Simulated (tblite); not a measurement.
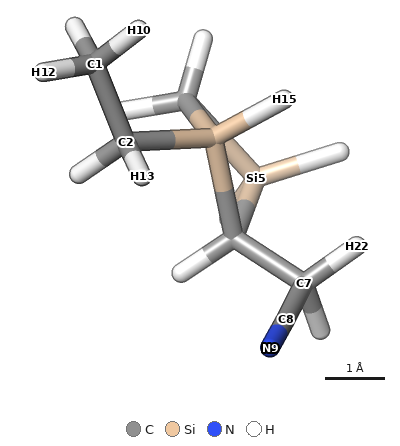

The starting structure (stick view, seen at a tilt; atoms are numbered from 1 in the order of the input). Bond lengths as drawn: C–C 1.47 to 1.52 Å, C–H 1.08 to 1.10 Å, C–N 1.17 Å, C–Si 1.86 to 1.93 Å and H–Si 1.48 to 1.49 Å.

## Run report: C$_{6}$H$_{13}$NSi$_{2}$, geometry relaxation (part 1 of 2)

- system: C$_{6}$H$_{13}$NSi$_{2}$
- method: GFN2-xTB geometry optimisation, gas phase (tblite 0.8.0)

It belongs to a series of runs on one base structure; here: CH2 inserted into a C-C bond.

## Input
```
{"job": {"kind": "relax", "xc": "GFN2-xTB", "basis": "xTB"}, "charge": 0, "multiplicity": 1}
C     -3.033200    -0.722500     0.050700
C     -1.613200    -0.896500    -0.440900
Si    -0.328700     0.143300     0.403800
C     -0.472800     1.969600    -0.123900
Si     1.424400     1.955300    -0.140400
C      1.332300     0.066300    -0.528100
C      2.439700    -0.756800     0.108900
C      2.216800    -2.196900    -0.085800
N      2.020100    -3.337200    -0.247900
H     -3.142100    -0.954200     1.122200
H     -3.392300     0.306200    -0.104100
H     -3.716300    -1.390000    -0.498200
H     -1.340600    -1.953900    -0.294600
H     -1.579400    -0.709000    -1.512800
H     -0.199100    -0.054100     1.864300
H     -0.925700     2.628900     0.634600
H     -0.924500     2.118500    -1.093700
H      2.020900     2.725800    -1.261000
H      2.049800     2.227400     1.177700
H      1.213100    -0.095700    -1.594700
H      3.401000    -0.495200    -0.337600
H      2.539500    -0.559800     1.189200
```

The first line tells a small driver script what to run in tblite; the rest is the geometry in Å.

Command:
```bash
OMP_NUM_THREADS=1 python <driver script> task.json out
```

## Log
```
step      E/eV     max force
  0    -700.90900    2.999
  1    -700.87370    8.058
  2    -701.07325    0.679
  3    -701.10658    0.494
  4    -701.15767    0.508
  5    -701.18053    0.431
  6    -701.19858    0.310
  7    -701.21081    0.246
  8    -701.22219    0.222
  9    -701.23154    0.216
 10    -701.23856    0.174
 11    -701.24409    0.192
 12    -701.24946    0.213
 13    -701.25502    0.196
 14    -701.26031    0.181
 15    -701.26495    0.170
 16    -701.26907    0.155
 17    -701.27259    0.168
 18    -701.27520    0.162
 19    -701.27699    0.121
 20    -701.27843    0.086
 21    -701.27996    0.082
 22    -701.28165    0.101
 23    -701.28335    0.107
 24    -701.28488    0.098
 25    -701.28616    0.082
 26    -701.28718    0.077
 27    -701.28790    0.051
 28    -701.28840    0.046
 29    -701.28886    0.045
 30    -701.28944    0.064
 31    -701.29022    0.069
 32    -701.29117    0.082
 33    -701.29224    0.084
 34    -701.29339    0.072
 35    -701.29454    0.076
 36    -701.29554    0.072
 37    -701.29627    0.057
 38    -701.29687    0.049
 39    -701.29757    0.071
 40    -701.29840    0.069
 41    -701.29927    0.063
 42    -701.30010    0.062
 43    -701.30088    0.058
 44    -701.30163    0.066
 45    -701.30228    0.054
 46    -701.30272    0.047
 47    -701.30303    0.040
 48    -701.30330    0.041
 49    -701.30355    0.041
 50    -701.30381    0.032
 51    -701.30409    0.040
 52    -701.30447    0.049
 53    -701.30494    0.057
 54    -701.30540    0.054
 55    -701.30572    0.035
 56    -701.30597    0.031
 57    -701.30626    0.041
 58    -701.30664    0.061
 59    -701.30710    0.060
 60    -701.30759    0.047
 61    -701.30816    0.060
 62    -701.30889    0.066
 63    -701.30980    0.069
 64    -701.31067    0.072
 65    -701.31130    0.050
 66    -701.31174    0.055
 67    -701.31220    0.068
 68    -701.31271    0.064
 69    -701.31336    0.047
 70    -701.31369    0.042
 71    -701.31418    0.056
 72    -701.31464    0.059
 73    -701.31508    0.040
 74    -701.31545    0.048
 75    -701.31585    0.044
 76    -701.31631    0.050
 77    -701.31675    0.049
 78    -701.31713    0.044
 79    -701.31743    0.049
 80    -701.31770    0.038
 81    -701.31794    0.028
 82    -701.31816    0.029
 83    -701.31828    0.026
 84    -701.31843    0.023
 85    -701.31857    0.028
 86    -701.31876    0.031
 87    -701.31895    0.033
 88    -701.31910    0.024
 89    -701.31922    0.021
 90    -701.31933    0.025
 91    -701.31947    0.024
 92    -701.31965    0.052
 93    -701.31984    0.027
 94    -701.32004    0.050
 95    -701.32021    0.028
 96    -701.32039    0.030
 97    -701.32058    0.028
 98    -701.32078    0.035
 99    -701.32098    0.035
100    -701.32121    0.042
101    -701.32143    0.034
102    -701.32158    0.020
103    -701.32166    0.018
104    -701.32173    0.023
105    -701.32180    0.070
106    -701.32188    0.020
107    -701.32193    0.026
108    -701.32199    0.026
109    -701.32202    0.019
110    -701.32206    0.009
```

## Trajectory as extended XYZ (Å, eV, eV/Å), 10 of the 111 frames kept, from step=0 to step=110
```
22
Properties=species:S:1:pos:R:3:forces:R:3 step=0 energy=-700.90900
C    -3.0332   -0.7225    0.0507   -0.8050   0.1230   0.1370
C    -1.6132   -0.8965   -0.4409   -0.3510  -1.0910   0.0160
Si   -0.3287    0.1433    0.4038   -0.5030  -0.1770   0.1150
C    -0.4728    1.9696   -0.1239    0.1230   0.3170   1.1960
Si    1.4244    1.9553   -0.1404    0.6840   0.6410  -0.7960
C     1.3323    0.0663   -0.5281    0.1740   0.6740   1.0270
C     2.4397   -0.7568    0.1089    0.1240  -1.0530  -0.2360
C     2.2168   -2.1969   -0.0858   -0.3030  -1.8600  -0.1920
N     2.0201   -3.3372   -0.2479    0.4670   2.9370   0.3850
H    -3.1421   -0.9542    1.1222    0.1930   0.0950  -0.4250
H    -3.3923    0.3062   -0.1041    0.2050  -0.3130   0.0720
H    -3.7163   -1.3900   -0.4982    0.2150   0.2110   0.1920
H    -1.3406   -1.9539   -0.2946   -0.0710   0.2110  -0.1900
H    -1.5794   -0.7090   -1.5128   -0.0300  -0.0390  -0.0660
H    -0.1991   -0.0541    1.8643   -0.0100   0.0240  -0.2390
H    -0.9257    2.6289    0.6346    0.0690  -0.1600  -0.6240
H    -0.9245    2.1185   -1.0937   -0.0870   0.1140   0.0520
H     2.0209    2.7258   -1.2610   -0.0020  -0.0880   0.3790
H     2.0498    2.2274    1.1777   -0.1800  -0.0750  -0.4100
H     1.2131   -0.0957   -1.5947    0.1780  -0.2680   0.0250
H     3.4010   -0.4952   -0.3376    0.1590  -0.1360  -0.1230
H     2.5395   -0.5598    1.1892   -0.2480  -0.0880  -0.2970
22
Properties=species:S:1:pos:R:3:forces:R:3 step=12 energy=-701.24946
C    -3.0738   -0.7516    0.0453   -0.0730   0.0460   0.0170
C    -1.6613   -0.9851   -0.4655    0.0640  -0.0690   0.0090
Si   -0.3764    0.1184    0.3903    0.0110  -0.0060  -0.0750
C    -0.4360    1.9914   -0.0527    0.0260  -0.0110   0.0630
Si    1.4695    2.0285   -0.2174   -0.0090  -0.1200   0.0140
C     1.3622    0.1201   -0.4531   -0.1180  -0.0180   0.0930
C     2.4709   -0.7592    0.1277   -0.0600   0.0410  -0.0720
C     2.2053   -2.1572   -0.0866    0.0240   0.0490   0.0780
N     2.0004   -3.2699   -0.2560   -0.0680  -0.0060  -0.0470
H    -3.1424   -0.9640    1.1080    0.0270  -0.0110   0.0500
H    -3.3638    0.2830   -0.1112   -0.0220   0.0840   0.0190
H    -3.7950   -1.3809   -0.4702    0.0000  -0.0700  -0.0490
H    -1.4014   -2.0382   -0.3463    0.0220   0.0340   0.0440
H    -1.6323   -0.7867   -1.5386   -0.0250  -0.0040  -0.0190
H    -0.2471   -0.0861    1.8446   -0.0810  -0.0420  -0.1020
H    -0.9076    2.6880    0.6408    0.1190  -0.1470  -0.0970
H    -0.9081    2.1335   -1.0229   -0.0450   0.0710   0.0370
H     2.1033    2.8084   -1.2799   -0.0310  -0.0100   0.0210
H     2.0773    2.2799    1.0903    0.0750   0.0980  -0.0280
H     1.2443   -0.1296   -1.5132    0.0890   0.0250   0.0660
H     3.4273   -0.5294   -0.3495    0.0940   0.0260  -0.0030
H     2.5742   -0.5938    1.2037   -0.0190   0.0400  -0.0190
22
Properties=species:S:1:pos:R:3:forces:R:3 step=24 energy=-701.28488
C    -3.0899   -0.7581    0.0472    0.0160   0.0060  -0.0080
C    -1.6835   -1.0095   -0.4887   -0.0290   0.0230   0.0030
Si   -0.3821    0.0975    0.3382   -0.0510  -0.0200   0.0100
C    -0.4101    1.9825   -0.0486   -0.0310  -0.0450   0.0180
Si    1.4903    2.0316   -0.2186    0.0250  -0.0240  -0.0210
C     1.3863    0.1249   -0.4353   -0.0180  -0.0780  -0.0110
C     2.4960   -0.7442    0.1527    0.0230  -0.0170   0.0240
C     2.2065   -2.1367   -0.0646   -0.0870   0.0440  -0.0060
N     1.9252   -3.2252   -0.2782    0.0230  -0.0010   0.0210
H    -3.1383   -0.9724    1.1126    0.0070  -0.0090  -0.0250
H    -3.3793    0.2802   -0.0988    0.0200   0.0080  -0.0100
H    -3.8190   -1.3865   -0.4631    0.0250  -0.0070   0.0270
H    -1.4230   -2.0561   -0.3271    0.0070   0.0070  -0.0250
H    -1.6821   -0.8512   -1.5690    0.0110  -0.0060   0.0210
H    -0.3500   -0.1544    1.7901    0.0330   0.0110  -0.0510
H    -0.8457    2.6331    0.6999   -0.0280   0.0320   0.0360
H    -0.9108    2.2018   -0.9895   -0.0030   0.0200   0.0340
H     2.0875    2.7952   -1.3102   -0.0020   0.0090  -0.0680
H     2.1557    2.3783    1.0379    0.0110   0.0010   0.0200
H     1.3095   -0.1260   -1.4967    0.0080   0.0430  -0.0450
H     3.4544   -0.5200   -0.3293    0.0110   0.0120   0.0600
H     2.5922   -0.5651    1.2266    0.0280  -0.0090  -0.0030
22
Properties=species:S:1:pos:R:3:forces:R:3 step=37 energy=-701.29627
C    -3.0794   -0.7624    0.0394   -0.0180   0.0200   0.0050
C    -1.6848   -1.0176   -0.5189   -0.0020  -0.0060  -0.0040
Si   -0.3789    0.0865    0.3009    0.0100   0.0030   0.0010
C    -0.4142    1.9857   -0.0085    0.0400   0.0110   0.0090
Si    1.4844    2.0367   -0.2367    0.0310  -0.0210  -0.0270
C     1.3961    0.1282   -0.4511    0.0020   0.0250  -0.0200
C     2.4844   -0.7392    0.1806   -0.0170   0.0110   0.0050
C     2.1761   -2.1264   -0.0340   -0.0230   0.0160  -0.0260
N     1.8817   -3.2115   -0.2465    0.0020  -0.0420   0.0150
H    -3.1089   -0.9637    1.1073    0.0140  -0.0120   0.0070
H    -3.3670    0.2747   -0.1133   -0.0130   0.0280  -0.0080
H    -3.8198   -1.3953   -0.4465    0.0130  -0.0160  -0.0060
H    -1.4237   -2.0652   -0.3648    0.0200   0.0110  -0.0060
H    -1.6988   -0.8589   -1.5979    0.0130   0.0170  -0.0100
H    -0.3027   -0.1882    1.7432   -0.0140  -0.0250   0.0390
H    -0.8158    2.6083    0.7855   -0.0080  -0.0450  -0.0090
H    -0.9434    2.2591   -0.9187   -0.0080  -0.0030   0.0240
H     2.0237    2.7543   -1.3915   -0.0060   0.0370   0.0120
H     2.2039    2.4059    0.9846   -0.0120   0.0130  -0.0250
H     1.3653   -0.1064   -1.5183   -0.0230  -0.0510  -0.0100
H     3.4630   -0.5276   -0.2624    0.0080   0.0040  -0.0020
H     2.5487   -0.5577    1.2554   -0.0100   0.0260   0.0360
22
Properties=species:S:1:pos:R:3:forces:R:3 step=49 energy=-701.30355
C    -3.0668   -0.7611    0.0295    0.0020  -0.0020  -0.0060
C    -1.6779   -1.0086   -0.5456    0.0140   0.0180   0.0020
Si   -0.3691    0.0770    0.2891    0.0180   0.0100   0.0350
C    -0.4038    1.9804    0.0291    0.0110   0.0030  -0.0120
Si    1.4841    2.0383   -0.2815    0.0030   0.0040   0.0000
C     1.3987    0.1263   -0.4776    0.0050  -0.0340   0.0120
C     2.4644   -0.7334    0.2032    0.0110  -0.0100   0.0050
C     2.1495   -2.1225   -0.0006    0.0070   0.0140  -0.0110
N     1.8540   -3.2095   -0.2033    0.0100   0.0180   0.0200
H    -3.0756   -0.9544    1.0995   -0.0070  -0.0100  -0.0030
H    -3.3665    0.2724   -0.1276   -0.0090   0.0060  -0.0030
H    -3.8050   -1.4077   -0.4407   -0.0110  -0.0040  -0.0040
H    -1.4114   -2.0567   -0.4078   -0.0040  -0.0090  -0.0180
H    -1.6947   -0.8301   -1.6216   -0.0100   0.0020  -0.0030
H    -0.2805   -0.2435    1.7240   -0.0190  -0.0090   0.0010
H    -0.7709    2.5670    0.8649    0.0060   0.0200  -0.0090
H    -0.9757    2.2861   -0.8437   -0.0160   0.0010   0.0180
H     1.9697    2.7802   -1.4452   -0.0210  -0.0130  -0.0110
H     2.2404    2.4376    0.9067    0.0120  -0.0170   0.0060
H     1.3774   -0.1473   -1.5359    0.0060   0.0050   0.0030
H     3.4616   -0.5370   -0.2058   -0.0200  -0.0010   0.0010
H     2.4876   -0.5343    1.2783    0.0120   0.0090  -0.0230
```

Run time: the GFN2-xTB geometry optimisation behind this (22 atoms in its input) took 1.2 s of wall time on one thread of Arm Neoverse V1, with a peak memory of 0.18 GiB. The host was shared with other jobs.
